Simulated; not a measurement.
**(AlN)1(ZnO)3 [0001] superlattice, started as wurtzite: phonons and vibrational spectra**

How does (AlN)1(ZnO)3 [0001] superlattice, started as wurtzite vibrate, and is this structure a minimum?

Calculated with an electronic-structure code; DFT PBE, scalar-relativistic, plane waves, PAW.

The structure was built from a prototype and need not be the compound's stable phase.

## (1) Starting point

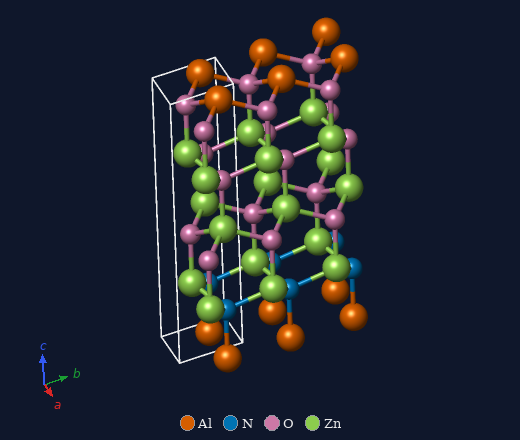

The starting structure, seen slightly off an axis (aluminium orange, nitrogen blue, oxygen pink, zinc green). 2×3×1 cells are drawn. Some periodic images of atoms are drawn too.

## (2) Rough relaxation

The start is far from rest, so a relaxation with loose tolerances brings it close first.

input.yaml reads:

```yaml
crystal:
  lattice:
    - [3.215, 0.0, 0.0]
    - [-1.6075, 2.78427, 0.0]
    - [0.0, 0.0, 10.305]
  atoms:
    - { symbol: Al, position: [0.333333, 0.666667, 0.0] }
    - { symbol: "N", position: [0.333333, 0.666667, 0.1875] }
    - { symbol: O, position: [0.666667, 0.333333, 0.4375] }
    - { symbol: O, position: [0.333333, 0.666667, 0.6875] }
    - { symbol: O, position: [0.666667, 0.333333, 0.9375] }
    - { symbol: Zn, position: [0.666667, 0.333333, 0.25] }
    - { symbol: Zn, position: [0.333333, 0.666667, 0.5] }
    - { symbol: Zn, position: [0.666667, 0.333333, 0.75] }
kpoints:
  mp_grid: { grid: [9, 9, 2] }
hamiltonian:
  xc: pbe
scf:
  occupations: { method: gaussian, width: 0.1 }
output:
  forces: true
  stress: true
  eigenvalues: true
relax:
  adjacent_minimum: "off"
  f_tol: 0.05
  max_steps: 80
  cell: { stress_tol: 0.5 }
```

Run with:

```bash
dft run input.yaml --threads 8 --pin off --max-ram 14336MiB --backend cpu --events-out ev --progress --plain --runs-dir out
```

Numbers of over 12 decimals in the logs are rounded to 6 here.

Output:

```text
[...]
atoms:
    - { symbol: Al, position: [0.333333, 0.666667, 0.011777] }
    - { symbol: N, position: [0.333333, 0.666667, 0.181691] }
    - { symbol: O, position: [0.666667, 0.333333, 0.445045] }
    - { symbol: O, position: [0.333333, 0.666667, 0.695896] }
    - { symbol: O, position: [0.666667, 0.333333, 0.948278] }
    - { symbol: Zn, position: [0.666667, 0.333333, 0.240738] }
    - { symbol: Zn, position: [0.333333, 0.666667, 0.489221] }
    - { symbol: Zn, position: [0.666667, 0.333333, 0.737354] }
[key lines of the parts left out:]
SCF converged after 8 iterations
Free energy (F): -12583.572931 eV
Fermi energy:    8.661783 eV
P = ⅓ Tr σ = 0.2737 GPa (2.737 kbar)
```

Elapsed: 15 s, on 8 threads of Intel Xeon Platinum 8175M at 2.50GHz (Skylake/Cascade Lake), shared host; peak memory 0.62 GiB.

Relaxation path:

| step | energy less that of the first step (eV) | largest force component (eV/Å) | pressure (GPa) | volume (Å³) |
| --- | --- | --- | --- | --- |
| 1 | 0.0000 | 3.1159 | 6.00 | 92.24 |
| 2 | -0.3887 | 1.7190 | 2.78 | 94.07 |
| 3 | -0.5583 | 1.3031 | 1.49 | 95.77 |
| 4 | -0.6037 | 0.9337 | 1.62 | 95.58 |
| 5 | -0.6298 | 0.1874 | -0.48 | 96.89 |
| 6 | -0.6345 | 0.0628 | -0.16 | 96.77 |
| 7 | -0.6350 | 0.0218 | -0.03 | 96.77 |
| 8* | -0.6569 | 0.0228 | 0.27 | 96.77 |

Relaxation steps marked * repeat the geometry before them on a plane-wave basis chosen anew for their cell, so energy and pressure can jump there.

Forces are held to the 6 operations that the run works with; a distortion that breaks them can't arise in this run.

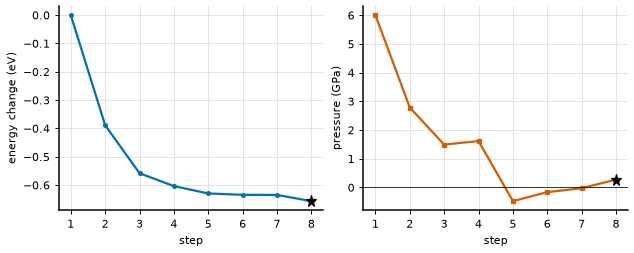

Energy and pressure along the relaxation. Stars mark steps on a basis chosen anew.

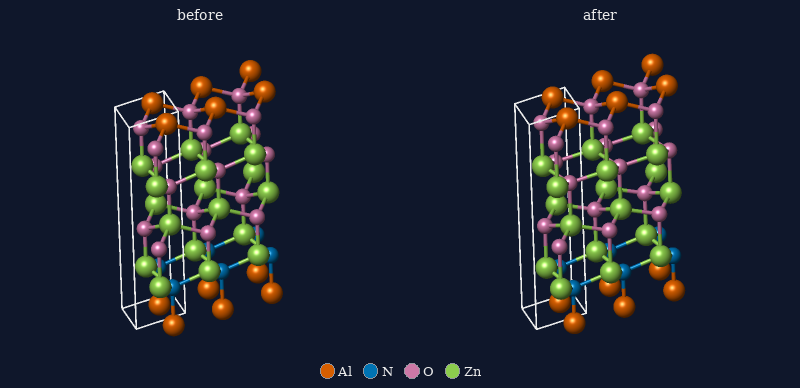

The structure before and after the relaxation, drawn at the same scale.

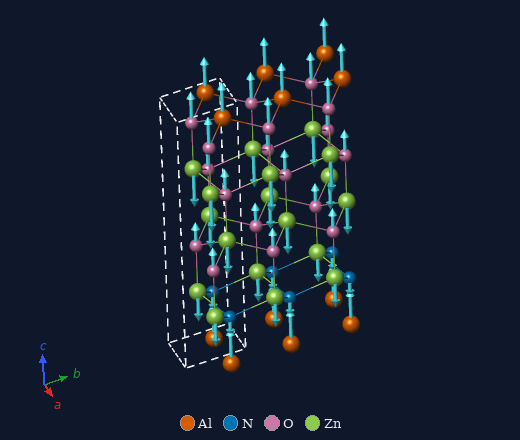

Displacements in the relaxation, exaggerated, measured against the changing cell; the longest in the cell stands for 0.13 Å. 2×3×1 cells are drawn. Some periodic images of atoms are drawn too.

```
conventional cell, symmetrised  before   after  change
                         a (Å)   3.215   3.266  +1.6 %
                         b (Å)   3.215   3.266  +1.6 %
                         c (Å)  10.305  10.475  +1.6 %
              volume (Å³/atom)   11.53   12.10  +4.9 %
```

The atoms that moved most (Å, as changes of fractional coordinates times the final cell):

```
atom     dx     dy      dz  length
 Zn8  0.000  0.000  -0.132   0.132
 Al1  0.000  0.000   0.123   0.123
 Zn7  0.000  0.000  -0.113   0.113
  O5  0.000  0.000   0.113   0.113
 Zn6  0.000  0.000  -0.097   0.097
  O4  0.000  0.000   0.088   0.088
  O3  0.000  0.000   0.079   0.079
  N2  0.000  0.000  -0.061   0.061
```

Final coordinates:

```cif
data_structure
_symmetry_space_group_name_H-M 'P 1'
_symmetry_Int_Tables_number 1
_cell_length_a 3.2662
_cell_length_b 3.2662
_cell_length_c 10.4747
_cell_angle_alpha 90.000
_cell_angle_beta 90.000
_cell_angle_gamma 120.000
_cell_volume 96.77
loop_
_atom_site_label
_atom_site_type_symbol
_atom_site_fract_x
_atom_site_fract_y
_atom_site_fract_z
_atom_site_occupancy
Al1 Al 0.33333 0.66667 0.01178 1
N2 N 0.33333 0.66667 0.18169 1
O3 O 0.66667 0.33333 0.44505 1
O4 O 0.33333 0.66667 0.69590 1
O5 O 0.66667 0.33333 0.94828 1
Zn6 Zn 0.66667 0.33333 0.24074 1
Zn7 Zn 0.33333 0.66667 0.48922 1
Zn8 Zn 0.66667 0.33333 0.73735 1
```

This step gave:

```
pressure          : 0.2737 GPa
volume per atom   : 12.10 Å³
gap on the k-mesh : 0 eV
```

In this step the volume went from 11.53 to 12.10 Å³/atom.

## (3) Bringing the structure to rest

The cell and atoms are relaxed, since residual forces and stress would shift the frequencies.

input.yaml reads:

```yaml
crystal:
  lattice:
    - [3.2661654603, 0.0, 0.0]
    - [-1.6330827301, 2.8285822616, 0.0]
    - [0.0, 0.0, 10.4746522626]
  atoms:
    - { symbol: Al, position: [0.3333333333, 0.6666666667, 0.0117769164] }
    - { symbol: "N", position: [0.3333333333, 0.6666666667, 0.1816908707] }
    - { symbol: O, position: [0.6666666667, 0.3333333333, 0.4450452112] }
    - { symbol: O, position: [0.3333333333, 0.6666666667, 0.6958958643] }
    - { symbol: O, position: [0.6666666667, 0.3333333333, 0.9482778722] }
    - { symbol: Zn, position: [0.6666666667, 0.3333333333, 0.2407377957] }
    - { symbol: Zn, position: [0.3333333333, 0.6666666667, 0.4892214954] }
    - { symbol: Zn, position: [0.6666666667, 0.3333333333, 0.7373539741] }
kpoints:
  mp_grid: { grid: [12, 12, 4] }
hamiltonian:
  xc: pbe
scf:
  occupations: { method: gaussian, width: 0.1 }
output:
  forces: true
  stress: true
  eigenvalues: true
relax:
  adjacent_minimum: "off"
  f_tol: 0.005
  max_steps: 80
  cell: { stress_tol: 0.05 }
```

Output:

```text
[...]
Crystal: 8 atoms, lattice volume = 96.771 Å³
Basis set: ecut = 420 eV, 1931 PW (Γ), exchange–correlation on 48×48×144 points (8 copies of the dense FFT grid, shifted against one another)
Bands: 39, of which v1, the nominal top of the filled ones, is band 31 counted from 1 (30 counted from 0)
Symmetry: 6 space group operations
[...]
k-points: 69 of 576 (time reversal used)
[...]
atoms:
    - { symbol: Al, position: [0.333333, 0.666667, 0.011942] }
    - { symbol: N, position: [0.333333, 0.666667, 0.181660] }
    - { symbol: O, position: [0.666667, 0.333333, 0.444970] }
    - { symbol: O, position: [0.333333, 0.666667, 0.695863] }
    - { symbol: O, position: [0.666667, 0.333333, 0.948434] }
    - { symbol: Zn, position: [0.666667, 0.333333, 0.240566] }
    - { symbol: Zn, position: [0.333333, 0.666667, 0.489179] }
    - { symbol: Zn, position: [0.666667, 0.333333, 0.737385] }
[key lines of the parts left out:]
SCF converged after 6 iterations
Free energy (F): -12583.572560 eV
Fermi energy:    8.660617 eV
P = ⅓ Tr σ = 0.0109 GPa (0.109 kbar)
```

Run time: 15 s. Hardware: 8 threads; peak memory 0.7 GiB; 1.8 min of CPU time.

The steps of the relaxation:

| step | energy less that of the first step (eV) | largest force component (eV/Å) | pressure (GPa) | volume (Å³) |
| --- | --- | --- | --- | --- |
| 1 | 0.0000 | 0.0193 | 0.27 | 96.77 |
| 2 | 0.0003 | 0.0091 | 0.12 | 96.89 |
| 3 | 0.0006 | 0.0018 | 0.00 | 96.98 |
| 4* | -0.0002 | 0.0017 | 0.01 | 96.98 |

Relaxation steps marked * repeat the geometry before them on a plane-wave basis chosen anew for their cell, so energy and pressure can jump there.

Forces are held to the 6 operations that the run works with; a distortion that breaks them can't arise in this run.

```
conventional cell, symmetrised  before   after  change
                         a (Å)   3.266   3.268  +0.1 %
                         b (Å)   3.266   3.268  +0.1 %
                         c (Å)  10.475  10.486  +0.1 %
              volume (Å³/atom)   12.10   12.12  +0.2 %
```

Numbers from this step:

```yaml
pressure: 0.01094 GPa
volume_per_atom: 12.12 Å³
```

In this step the volume went from 12.10 to 12.12 Å³/atom.

## (4) Relaxing to small forces for the phonons

Phonons need a cell at rest on their own settings, so the relaxation is repeated with tight tolerances on forces and stress on the k mesh and occupations of the first response run.

input.yaml reads:

```yaml
crystal:
  lattice:
    - [3.2680139409, 0.0, 0.0]
    - [-1.6340069704, 2.8301830927, 0.0]
    - [0.0, 0.0, 10.4857359135]
  atoms:
    - { symbol: Al, position: [0.3333333333, 0.6666666667, 0.0119418419] }
    - { symbol: "N", position: [0.3333333333, 0.6666666667, 0.181660484] }
    - { symbol: O, position: [0.6666666667, 0.3333333333, 0.4449704177] }
    - { symbol: O, position: [0.3333333333, 0.6666666667, 0.6958629154] }
    - { symbol: O, position: [0.6666666667, 0.3333333333, 0.9484344209] }
    - { symbol: Zn, position: [0.6666666667, 0.3333333333, 0.2405659354] }
    - { symbol: Zn, position: [0.3333333333, 0.6666666667, 0.4891787883] }
    - { symbol: Zn, position: [0.6666666667, 0.3333333333, 0.7373851963] }
kpoints:
  mp_grid: { grid: [12, 12, 4] }
hamiltonian:
  xc: pbe
scf:
  occupations: { method: methfessel_paxton, width: 0.2 }
output:
  forces: true
  stress: true
  eigenvalues: true
relax:
  adjacent_minimum: "off"
  f_tol: 0.001
  max_steps: 60
  cell: { stress_tol: 0.01 }
```

Output:

```text
[...]
Crystal: 8 atoms, lattice volume = 96.983 Å³
Basis set: ecut = 420 eV, 1931 PW (Γ), exchange–correlation on 48×48×144 points (8 copies of the dense FFT grid, shifted against one another)
Bands: 39, of which v1, the nominal top of the filled ones, is band 31 counted from 1 (30 counted from 0)
Symmetry: 6 space group operations
[...]
k-points: 69 of 576 (time reversal used)
[...]
atoms:
    - { symbol: Al, position: [0.333333, 0.666667, 0.011956] }
    - { symbol: N, position: [0.333333, 0.666667, 0.181690] }
    - { symbol: O, position: [0.666667, 0.333333, 0.445093] }
    - { symbol: O, position: [0.333333, 0.666667, 0.695949] }
    - { symbol: O, position: [0.666667, 0.333333, 0.948431] }
    - { symbol: Zn, position: [0.666667, 0.333333, 0.240481] }
    - { symbol: Zn, position: [0.333333, 0.666667, 0.489094] }
    - { symbol: Zn, position: [0.666667, 0.333333, 0.737306] }
[key lines of the parts left out:]
SCF converged after 8 iterations
Free energy (F): -12583.570790 eV
Fermi energy:    8.657051 eV
P = ⅓ Tr σ = 0.0000 GPa (0.000 kbar)
```

It took 27 s on 8 threads; peak memory 0.7 GiB.

Little changed from the start: no atom moved by 0.005 Å and no cell edge by 0.1 %.

Numbers from this step:

```yaml
pressure: 3.74e-5 GPa
```

The largest force component left is 0.30 meV/Å and the pressure is 0.000 GPa, within the tolerances set. The cell now holds 12.12 Å³/atom.

## (5) Zone-centre response

The zone centre is the only wavevector solved here; it holds the modes that light can see, as far as symmetry allows. No field response is asked, since the mesh shows no gap.

input.yaml reads:

```yaml
crystal:
  lattice:
    - [3.2684399826, 0.0, 0.0]
    - [-1.6342199913, 2.8305520557, 0.0]
    - [0.0, 0.0, 10.4840519168]
  atoms:
    - { symbol: Al, position: [0.3333333333, 0.6666666667, 0.0119559431] }
    - { symbol: "N", position: [0.3333333333, 0.6666666667, 0.1816904464] }
    - { symbol: O, position: [0.6666666667, 0.3333333333, 0.4450927966] }
    - { symbol: O, position: [0.3333333333, 0.6666666667, 0.6959494131] }
    - { symbol: O, position: [0.6666666667, 0.3333333333, 0.9484309419] }
    - { symbol: Zn, position: [0.6666666667, 0.3333333333, 0.2404806227] }
    - { symbol: Zn, position: [0.3333333333, 0.6666666667, 0.4890935025] }
    - { symbol: Zn, position: [0.6666666667, 0.3333333333, 0.7373063337] }
kpoints:
  mp_grid: { grid: [12, 12, 4] }
hamiltonian:
  xc: pbe
scf:
  occupations: { method: methfessel_paxton, width: 0.2 }
output:
  eigenvalues: true
phonons:
  method: dfpt
```

Output:

```text
[...]
Crystal: 8 atoms, lattice volume = 96.993 Å³
Basis set: ecut = 420 eV, 1931 PW (Γ), exchange–correlation on 48×48×144 points (8 copies of the dense FFT grid, shifted against one another)
Bands: 39, of which v1, the nominal top of the filled ones, is band 31 counted from 1 (30 counted from 0)
Symmetry: 6 space group operations
k-points: 164 of 576 (irreducible under 2 space group operations, time reversal used)
[...]
SCF iter   1: F=—  HF=-12583.602097 eV  |F-HF|=—  |Δ(HF+E_count)|=         —  Δρ=6.11e-3  dr2=1.87e-1  ethr=1.77e-3  ⟨swp⟩=5.9  Hψ=26517  notcnv=0
[...]
SCF iter  13: F=-12583.570790 eV  HF=-12583.570790 eV  |F-HF|=1.82e-12  |Δ(HF+E_count)|=  2.18e-11  S|Δr|=    0.00e0  Δρ=8.71e-8  dr2=4.60e-12  ethr=1.00e-12  ⟨swp⟩=10.5  Hψ=38070  notcnv=0
SCF 1 converged in 13 iterations: F = -12583.570790 eV  dr2 = 4.60e-12
[...]
DFPT response loops at Γ: preconditioner auto → Kerker (q_TF=auto, 2.532 Å⁻¹) (partly filled bands, converged f_vac=0.019); β = 1.00, the filter's whole step (`scf.mixing.beta` (0.50) is not read by the response loops under this deck's `scf.mixing.preconditioner`; to damp them name `kerker` or `kerker_dos`, under which they read `scf.mixing.beta`, and type it under 1.00, their step now; both keys bind the ground state too); Broyden in place of MSR1
SCF converged after 13 iterations
[...]
Free energy (F): -12583.570790 eV
[...]
Internal energy: -12583.569341 eV  (E = F + TS)
E sigma→0 (E₀):  -12583.570427 eV
Entropy (-TS):   -0.001449 eV (-0.181 meV/atom)
Fermi energy:    8.657051 eV
Step filling:    the computed levels leave a gap of 0.0000 eV = 0.0 smearing widths at the electron count; against every level under it full and every level over it empty, smearing changes F+E_penalty+E_count by -1.374 meV and its σ→0 estimate by -1.012 meV
[...]
--- Band table (eV; the first three rows and the last of 164) ---
  k-point 0: bands = [... 27 lower, 6.8128, 6.8128, 7.4819, 8.7841, 8.7841, 9.7315, 10.5932, 12.4705, ... 4 higher]
  k-point 1: bands = [... 27 lower, 6.8131, 6.8131, 7.8715, 8.7840, 8.7840, 9.3781, 10.7938, 12.4598, ... 4 higher]
  k-point 2: bands = [... 27 lower, 6.8137, 6.8137, 8.3311, 8.7842, 8.7842, 8.9368, 10.9379, 12.4481, ... 4 higher]
  k-point 163: bands = [... 27 lower, 4.9583, 5.9282, 6.0791, 6.5542, 11.6969, 12.3390, 13.1110, 13.7418, ... 4 higher]
--- Phonons (Γ-DFPT): 16 representative perturbations + reference, on 164 of 576 k-points (Σ response iterations 64) ---
  k mesh reduced under 2 symmetry operations, with k and −k counted as one. Each operation leaves every solved perturbation unchanged. A smaller set is not used because it would not reduce the number of displacements times k-points to solve
  ASR residual: 2.114e-3 → 0.000e0 eV/Å²; symmetrization residual: 1.226e-4 eV/Å²
  ASR residual per site (eV/Å²): 2.11e-3 6.02e-4 4.86e-5 9.83e-5 2.03e-5 4.37e-5 6.79e-5 4.74e-5
  Γ frequencies (cm⁻¹): 0.00 0.00 0.00 71.70 71.70 80.40 80.40 121.23 121.23 144.55 159.99 218.26 299.00 318.63 318.63 391.32 445.85 445.85 458.96 458.96 472.98 472.98 477.81 806.94
  non-analytic LO–TO correction: not included (Born effective charges unavailable; polar crystals: no LO–TO splitting at Γ)
```

Run time: 2.7 min. Hardware: 8 threads; peak memory 2.4 GiB; 19 min of CPU time.

Numbers from this step:

- sum-rule residual before enforcement: 0.002114 eV/Å²
- point group: 3m
- highest optical mode at the zone centre (no LO-TO term): 806.9 cm⁻¹
- lowest optical zone-centre mode: 71.7 cm⁻¹

(Continued in part 2 of 2.)

[Logs are printed without paths, hosts, clocks, repeated set-up lines and the standing remarks that a program may print on its own settings, such as how far it seeks lower states.]

[Hosts, paths, dates, database ids (printed as entryN), source tags and the programs' standing remarks are cut or masked in the printed files.]
